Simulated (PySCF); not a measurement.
# C5H3BF2O2: runs on many settings

Aim: see how C5H3BF2O2 (`O=c1occcc1B(F)F`) answers to the choice of functional, basis, grid and SCF options.

Programs: PySCF 2.14.0, with density-fitted response routines of our own. Each step states its level of theory. These are calculated values for one molecule in the gas phase, unless marked as measured. Atoms are numbered from 0 throughout.

## (1) Starting geometry

13 atoms, charge 0, multiplicity 1; geometry from: GFN2-xTB.

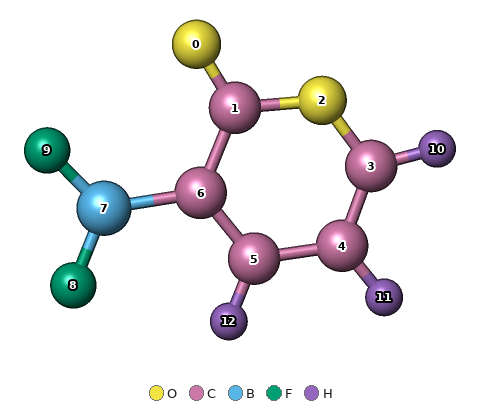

As it starts; oxygen yellow, carbon pink, boron blue, fluorine teal, hydrogen purple, atoms numbered; sticks join atoms by distance.

## (2) Shielding tensors: PBE0/pcSseg-1

The job: settings as JSON, then the geometry in Å.

```
{"job": {"kind": "nmr", "xc": "PBE0", "basis": "pcSseg-1"}, "charge": 0, "multiplicity": 1}
O      0.888987    -2.376947     0.196833
C      0.231079    -1.379152     0.107915
O     -1.154806    -1.534542     0.086571
C     -1.981571    -0.508125    -0.009650
C     -1.569970     0.777963    -0.096294
C     -0.175935     1.021758    -0.082004
C      0.723091    -0.005833     0.017294
B      2.254603     0.282433     0.031055
F      2.691167     1.528502    -0.056203
F      3.200128    -0.616503     0.123210
H     -3.020737    -0.811461    -0.011555
H     -2.276230     1.584865    -0.173489
H      0.185805     2.037528    -0.151410
```

With the program's defaults for keys left out, this is: GIAO PBE0/pcSseg-1 NMR shielding, non-relativistic, gas phase.

Run with:

```console
OMP_NUM_THREADS=1 python probes_run.py task.json out
```

The driver reads the jobs from task.json and runs them one after another.

Standard output:

```text
coarse grid: 12720 points
cycle   1  E = -566.4872343573  dE =  1.985e+00  |g| = 1.064e+00  |ddm| = 3.600e+00
cycle   2  E = -565.8961403355  dE =  5.911e-01  |g| = 2.056e+00  |ddm| = 2.878e+00
cycle   3  E = -566.6713159276  dE = -7.752e-01  |g| = 3.648e-01  |ddm| = 2.362e+00
cycle   4  E = -566.6948914439  dE = -2.358e-02  |g| = 1.005e-01  |ddm| = 3.303e-01
cycle   5  E = -566.6962230657  dE = -1.332e-03  |g| = 4.008e-02  |ddm| = 7.770e-02
cycle   6  E = -566.6965614687  dE = -3.384e-04  |g| = 1.079e-02  |ddm| = 3.852e-02
cycle   7  E = -566.6965850756  dE = -2.361e-05  |g| = 3.878e-03  |ddm| = 1.134e-02
cycle   8  E = -566.6965884807  dE = -3.405e-06  |g| = 9.340e-04  |ddm| = 3.818e-03
final grid: 128992 points
cycle   9  E = -566.7843299928  dE = -5.019e-05  |g| = 1.338e-02  |ddm| = 3.399e-02
cycle  10  E = -566.7842618553  dE =  6.814e-05  |g| = 2.327e-02  |ddm| = 2.803e-02
cycle  11  E = -566.7843614289  dE = -9.957e-05  |g| = 2.261e-03  |ddm| = 2.016e-02
cycle  12  E = -566.7843623576  dE = -9.287e-07  |g| = 5.184e-04  |ddm| = 2.058e-03
cycle  13  E = -566.7843623960  dE = -3.841e-08  |g| = 2.214e-04  |ddm| = 5.001e-04
cycle  14  E = -566.7843624052  dE = -9.213e-09  |g| = 7.106e-05  |ddm| = 2.123e-04
cycle  15  E = -566.7843624064  dE = -1.185e-09  |g| = 1.785e-05  |ddm| = 7.045e-05
cycle  16  E = -566.7843624065  dE = -7.822e-11  |g| = 3.350e-06  |ddm| = 1.758e-05
converged SCF energy = -566.7843624065

GIAO shielding tensors (ppm)
atom      isotropic    diamagn.    paramagn.     s11        s22        s33       span
  0 O     -101.135     398.667    -499.802   -364.191   -217.172    277.959    642.150
  1 C       24.002     245.664    -221.662    -86.035     68.142     89.899    175.935
  2 O       16.908     398.481    -381.572   -190.030    -21.784    262.540    452.570
  3 C       19.049     248.891    -229.842    -83.612     30.580    110.179    193.791
  4 C       76.530     257.949    -181.419    -29.217     82.829    175.977    205.194
  5 C       21.721     253.598    -231.877   -110.841      7.416    168.589    279.431
  6 C       68.758     261.547    -192.790    -17.671     64.226    159.718    177.389
  7 B       77.157     194.174    -117.016     65.836     81.074     84.562     18.726
  8 F      261.878     468.274    -206.396     97.070    307.297    381.268    284.198
  9 F      250.112     465.623    -215.511     88.073    282.938    379.325    291.252
 10 H       23.768      27.885      -4.117     20.519     24.733     26.052      5.533
 11 H       25.484      30.668      -5.184     24.206     25.253     26.991      2.784
 12 H       23.527      31.922      -8.394     20.814     21.413     28.355      7.541
```

It took 32 s on 1 thread of Arm Neoverse V2, shared host; peak memory 0.86 GiB.

The references, computed at this level on geometries of the same kind, shield at (ppm): 1H TMS 31.72, 13C TMS 186.9, 19F CFCl3 170.9, 17O H2O 336.1, 11B BF3·OEt2 100.1. Their shielding less the atom's gives the shift. The references are single molecules in the gas phase, so shifts against H2O, NH3, PH3, H3PO4 or CFCl3 are not on the usual liquid scales and can be off by tens of ppm. Atoms listed in one row are averaged.

| atoms | environment | σ (ppm) | δ (ppm) | δ scaled to CDCl3 |
| --- | --- | --- | --- | --- |
| C3 | aromatic CH next to the ring oxygen | 19.0 | 167.9 | 161.9 |
| C5 | aromatic CH | 21.7 | 165.2 | 159.3 |
| C1 | ring carbonyl carbon | 24.0 | 162.9 | 157.1 |
| C6 | substituted aromatic carbon | 68.8 | 118.2 | 113.4 |
| C4 | aromatic CH | 76.5 | 110.4 | 105.8 |
| H12 | hydrogen on an aromatic CH | 23.53 | 8.19 | 7.83 |
| H10 | hydrogen on an aromatic CH next to the ring oxygen | 23.77 | 7.95 | 7.60 |
| H11 | hydrogen on an aromatic CH | 25.48 | 6.23 | 5.98 |
| O0 | carbonyl oxygen | -101.1 | 437.2 | – |
| O2 | aromatic ring oxygen | 16.9 | 319.2 | – |
| B7 | boron bonded to C, 2 F | 77.2 | 22.9 | – |
| F8, F9 | fluorine bonded to B | 256.0 | -85.0 | – |

The scaled column applies a straight-line fit of computed shieldings to shifts measured in CDCl3, and one for carbons that bear F (root-mean-square error 0.16 ppm for H, 1.9 ppm for C).

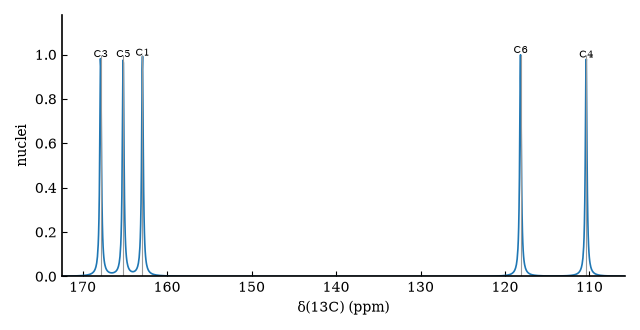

13C lines at the computed shifts, without couplings. Lines are broadened to a width of 0.23 ppm (Lorentzian).

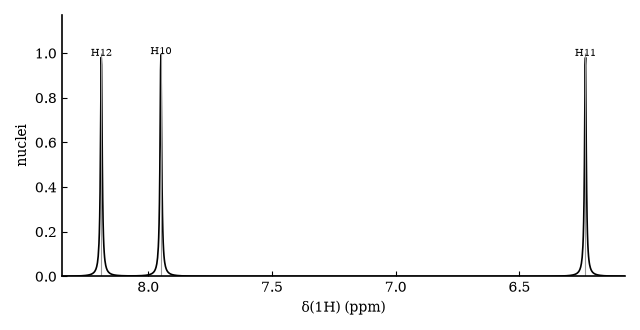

1H lines at the computed shifts, without couplings. Lines are broadened to a width of 0.01 ppm (Lorentzian).

The run also stored atomic charges by several schemes (e):

| atoms | Mulliken | IAO | Hirshfeld | ESP fit |
| --- | --- | --- | --- | --- |
| O0 | -0.36 | -0.42 | -0.26 | -0.56 |
| C1 | 0.60 | 0.50 | 0.19 | 0.96 |
| O2 | -0.40 | -0.26 | -0.06 | -0.43 |
| C3 | 0.28 | 0.12 | 0.08 | 0.35 |
| C4 | -0.22 | -0.24 | -0.08 | -0.59 |
| C5 | 0.05 | -0.05 | 0.00 | 0.31 |
| C6 | -0.54 | -0.28 | -0.11 | -0.66 |
| B7 | 0.79 | 0.72 | 0.30 | 0.75 |
| F8, F9 | -0.28 | -0.31 | -0.14 | -0.29 |

ESP fit charges:

O0 -0.56; C1 0.96; O2 -0.43; C3 0.35; C4 -0.59; C5 0.31; C6 -0.66; B7 0.75; F8 -0.30; F9 -0.27; H10 0.12; H11 0.23; H12 0.10

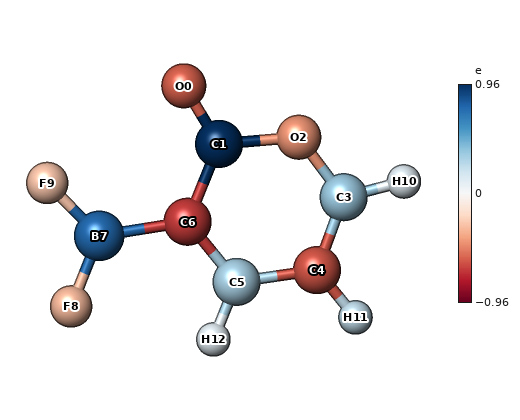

ESP fit charges, as colours on the atoms.

Mayer bond orders: O0–C1 2.00, C1–O2 0.90, O2–C3 1.12, C3–C4 1.62, C4–C5 1.22, C5–C6 1.57, C6–B7 0.92, B7–F8 1.10, B7–F9 1.17, C6–C1 1.10.

Ring of atoms C1, O2, C3, C4, C5, C6: NICS(0) -0.1, NICS(1) -3.6, NICS(1)zz -5.5 ppm (means of both faces).

The fields below are evaluated on a grid from the run's orbitals.

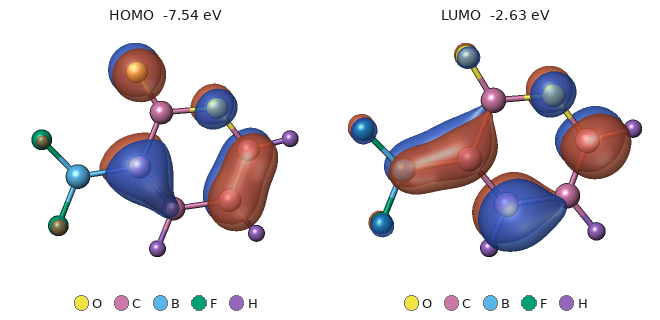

PBE0/pcSseg-1 orbitals near the gap, drawn at the value that encloses 70 % of each; the two colours are the two signs.

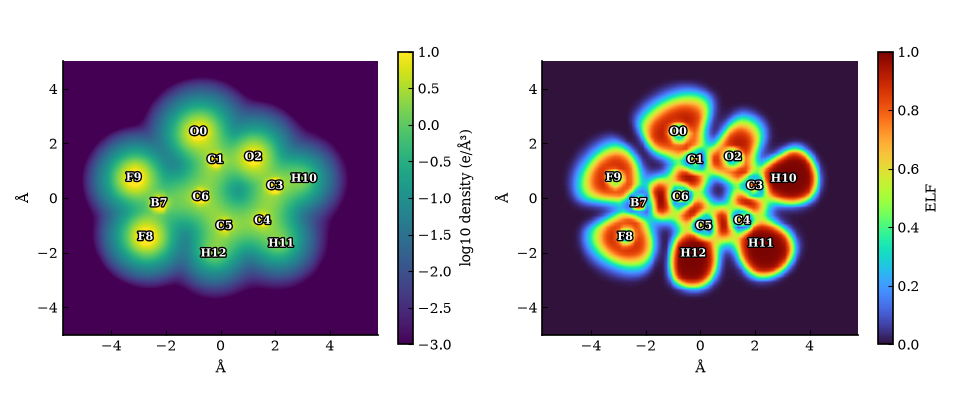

Density (left) and ELF (right) in a plane through or near 13 of the atoms.

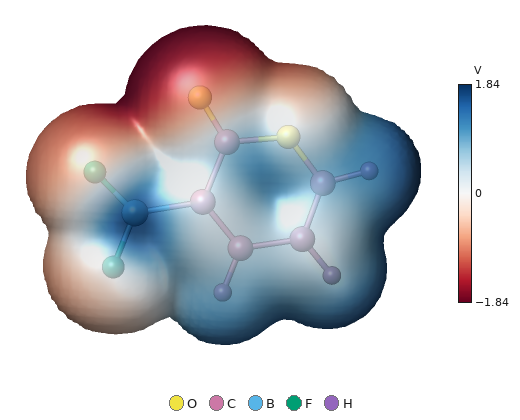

Electrostatic potential on the surface of density 0.002 e/bohr³; red is low, blue high. It runs from -1.84 V near O0 to 1.76 V near H10.

## (3) TDDFT and polarisability: PBE0/def2-SVPD

Same as in step 2 but for these lines:

```diff
@@ -1,2 +1,2 @@
-{"job": {"kind": "nmr", "xc": "PBE0", "basis": "pcSseg-1"}, "charge": 0, "multiplicity": 1}
+{"job": {"kind": "uv", "xc": "PBE0", "basis": "def2-SVPD", "nstates": 6, "ntriplets": 2}, "charge": 0, "multiplicity": 1}
 O      0.888987    -2.376947     0.196833
```

With the program's defaults for keys left out, this is: TDDFT PBE0/def2-SVPD, vertical, gas phase, core orbitals frozen in the response.

Standard output:

```text
coarse grid: 12720 points
cycle   1  E = -566.1554601017  dE =  1.908e+00  |g| = 1.012e+00  |ddm| = 8.057e+00
cycle   2  E = -565.5717624478  dE =  5.837e-01  |g| = 1.996e+00  |ddm| = 4.888e+00
cycle   3  E = -566.3336842659  dE = -7.619e-01  |g| = 3.408e-01  |ddm| = 3.773e+00
cycle   4  E = -566.3552412807  dE = -2.156e-02  |g| = 9.743e-02  |ddm| = 5.498e-01
cycle   5  E = -566.3566240285  dE = -1.383e-03  |g| = 3.795e-02  |ddm| = 1.858e-01
cycle   6  E = -566.3569415470  dE = -3.175e-04  |g| = 9.657e-03  |ddm| = 8.603e-02
cycle   7  E = -566.3569613171  dE = -1.977e-05  |g| = 3.633e-03  |ddm| = 2.428e-02
cycle   8  E = -566.3569644838  dE = -3.167e-06  |g| = 8.287e-04  |ddm| = 8.095e-03
final grid: 128992 points
cycle   9  E = -566.4446135803  dE = -4.352e-05  |g| = 1.221e-02  |ddm| = 1.776e-01
cycle  10  E = -566.4445514957  dE =  6.208e-05  |g| = 2.155e-02  |ddm| = 5.542e-02
cycle  11  E = -566.4446418869  dE = -9.039e-05  |g| = 2.025e-03  |ddm| = 3.559e-02
cycle  12  E = -566.4446426955  dE = -8.085e-07  |g| = 4.314e-04  |ddm| = 3.407e-03
cycle  13  E = -566.4446427230  dE = -2.749e-08  |g| = 1.985e-04  |ddm| = 9.632e-04
cycle  14  E = -566.4446427309  dE = -7.926e-09  |g| = 6.495e-05  |ddm| = 4.484e-04
cycle  15  E = -566.4446427319  dE = -1.013e-09  |g| = 1.793e-05  |ddm| = 1.518e-04
cycle  16  E = -566.4446427320  dE = -8.322e-11  |g| = 2.447e-06  |ddm| = 4.767e-05
converged SCF energy = -566.4446427320

Static polarisability (au): isotropic 77.061, principal 45.201 83.751 102.232

Singlet excitations
state   eV       nm        f      main configurations
  1   4.2003    295.2   0.16184   H->L 0.98
  2   4.3569    284.6   0.00021   H-1->L 0.98
  3   5.7229    216.6   0.00031   H-1->L+1 0.94
  4   6.0556    204.7   0.09137   H->L+1 0.82, H-2->L 0.15
  5   6.3115    196.4   0.00264   H-3->L 0.97
  6   6.6683    185.9   0.00132   H->L+2 0.98

Triplet excitations (Tamm-Dancoff, eV): 2.7148 4.1600
```

It took 46 s on 1 thread of Arm Neoverse V2, shared host; peak memory 0.97 GiB.

The orbitals next to the gap, with their largest atomic shares:

| orbital | eV | atoms |
| --- | --- | --- |
| HOMO−3 | -10.56 | O2 19 %, C6 17 %, B7 11 % |
| HOMO−2 | -10.24 | C5 31 %, C4 20 %, C6 19 % |
| HOMO−1 | -8.42 | O0 66 %, C1 10 %, O2 8 % |
| HOMO | -7.58 | O0 19 %, C4 19 %, C6 19 % |
| LUMO | -2.69 | C5 24 %, C3 19 %, C6 16 % |
| LUMO+1 | -0.66 | C1 27 %, O0 22 %, C4 10 % |
| LUMO+2 | 0.21 | B7 26 %, C4 13 %, C5 11 % |

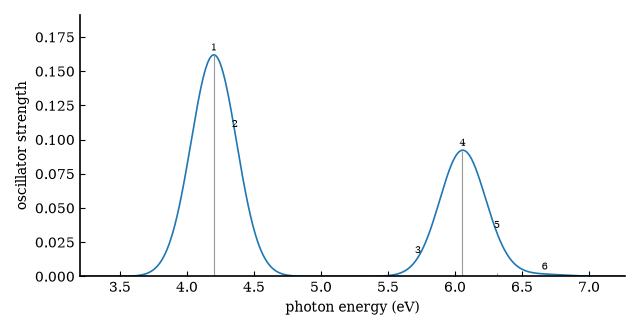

Absorption spectrum from the 6 singlet states computed; above the last one it falls off for lack of states. Lines are broadened to a width of 0.40 eV (Gaussian).

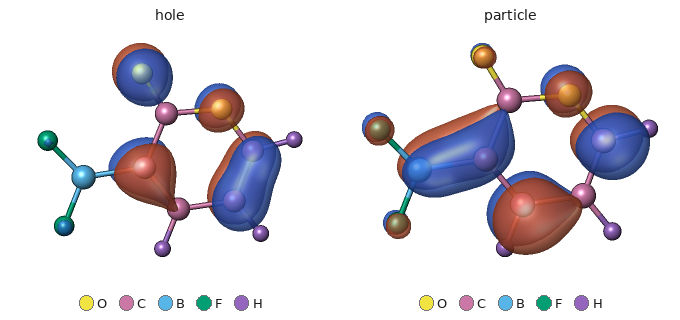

Leading natural transition orbitals of singlet state 1: the electron leaves the hole (left) for the particle orbital (right).

Ground-state properties from the same run:

| property | computed |
| --- | --- |
| dipole moment (D) | 5.77 |
| polarisability (Å³) | 11.42 |
| HOMO–LUMO gap (eV) | 4.89 |
| −ε(HOMO) (eV) | 7.58 |

## (4) NMR shieldings: OLYP/pcSseg-1

Same as in step 3 but for these lines:

```diff
@@ -1,2 +1,2 @@
-{"job": {"kind": "uv", "xc": "PBE0", "basis": "def2-SVPD", "nstates": 6, "ntriplets": 2}, "charge": 0, "multiplicity": 1}
+{"job": {"kind": "nmr", "xc": "OLYP", "basis": "pcSseg-1", "pop": false, "scf": {"aux": "def2-universal-jkfit"}}, "charge": 0, "multiplicity": 1}
 O      0.888987    -2.376947     0.196833
```

Method: GIAO OLYP/pcSseg-1 NMR shielding, non-relativistic, gas phase.

Standard output:

```text
final grid: 128992 points
cycle   1  E = -566.9731606750  dE =  1.745e+00  |g| = 1.187e+00  |ddm| = 3.680e+00
cycle   2  E = -563.8162609575  dE =  3.157e+00  |g| = 3.163e+00  |ddm| = 3.456e+00
cycle   3  E = -566.7752166135  dE = -2.959e+00  |g| = 1.339e+00  |ddm| = 3.381e+00
cycle   4  E = -567.1899732335  dE = -4.148e-01  |g| = 3.898e-01  |ddm| = 9.651e-01
cycle   5  E = -567.2050809303  dE = -1.511e-02  |g| = 2.953e-01  |ddm| = 4.086e-01
cycle   6  E = -567.2262362339  dE = -2.116e-02  |g| = 1.029e-01  |ddm| = 3.179e-01
cycle   7  E = -567.2278738730  dE = -1.638e-03  |g| = 5.780e-02  |ddm| = 1.354e-01
cycle   8  E = -567.2286662878  dE = -7.924e-04  |g| = 2.348e-02  |ddm| = 6.539e-02
cycle   9  E = -567.2287759007  dE = -1.096e-04  |g| = 1.173e-02  |ddm| = 2.749e-02
cycle  10  E = -567.2288036568  dE = -2.776e-05  |g| = 3.909e-03  |ddm| = 9.883e-03
cycle  11  E = -567.2288066695  dE = -3.013e-06  |g| = 9.715e-04  |ddm| = 4.329e-03
cycle  12  E = -567.2288068515  dE = -1.820e-07  |g| = 2.890e-04  |ddm| = 8.988e-04
cycle  13  E = -567.2288068568  dE = -5.236e-09  |g| = 2.299e-04  |ddm| = 3.632e-04
cycle  14  E = -567.2288068684  dE = -1.165e-08  |g| = 3.631e-05  |ddm| = 1.969e-04
cycle  15  E = -567.2288068686  dE = -2.055e-10  |g| = 1.886e-05  |ddm| = 3.457e-05
converged SCF energy = -567.2288068686

GIAO shielding tensors (ppm)
atom      isotropic    diamagn.    paramagn.     s11        s22        s33       span
  0 O      -86.610     399.156    -485.766   -329.765   -193.436    263.372    593.138
  1 C       29.159     247.180    -218.021    -71.045     64.559     93.963    165.008
  2 O       11.715     398.540    -386.825   -189.104    -30.766    255.016    444.119
  3 C       24.291     248.509    -224.217    -66.983     34.394    105.462    172.445
  4 C       76.572     255.800    -179.228    -23.361     82.457    170.619    193.980
  5 C       28.962     251.831    -222.868    -92.738     17.504    162.120    254.857
  6 C       69.257     260.511    -191.253    -11.080     63.234    155.618    166.698
  7 B       76.746     195.615    -118.869     68.547     79.241     82.451     13.904
  8 F      250.603     468.875    -218.272     85.447    293.933    372.429    286.982
  9 F      239.791     466.210    -226.419     79.834    268.485    371.052    291.218
 10 H       23.868      28.283      -4.415     20.709     24.775     26.120      5.411
 11 H       25.623      31.209      -5.586     24.690     24.978     27.202      2.513
 12 H       23.811      32.594      -8.783     21.171     21.744     28.519      7.348
```

It took 31 s on 1 thread of Arm Neoverse V2, shared host; peak memory 0.78 GiB.

This run: δ C3 159.0, C5 154.4, C1 154.2, C6 114.1, H12 7.93, H10 7.87 ppm.

(Part 1 of 2 ends here.)
